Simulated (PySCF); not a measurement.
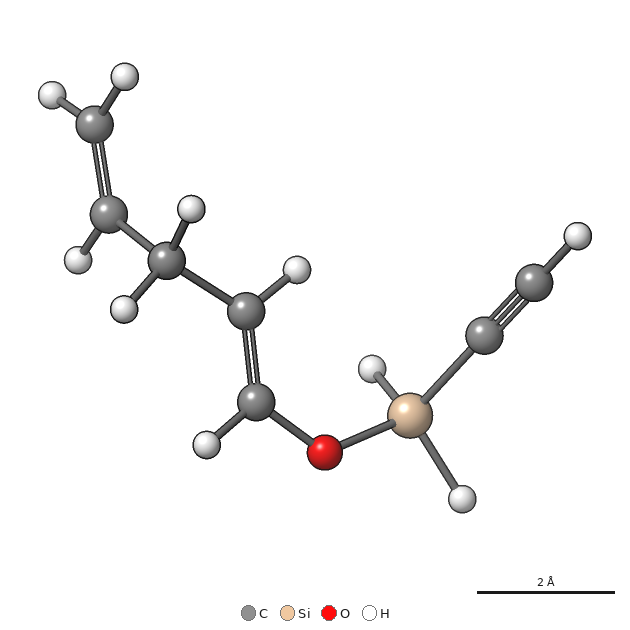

The geometry was computed by an optimisation with PBE0-D3(BJ)/def2-SVP. No frequency run is at hand to confirm it as a minimum.

Q: What is the molecular formula?

A: C7H10OSi, 19 atoms: 7 carbon, 10 hydrogen, 1 oxygen and 1 silicon.

Q: Name some functional groups or characteristic bonds that it holds.

A: Among them: alkene, alkyne, Si–H bond, Si–O bond.

Q: Describe its rings.

A: It has no ring.

The PBE0-D3(BJ)/def2-SVP geometry optimisation behind this (19 atoms in its input) took 8.2 min of wall time on one thread (processor not recorded).
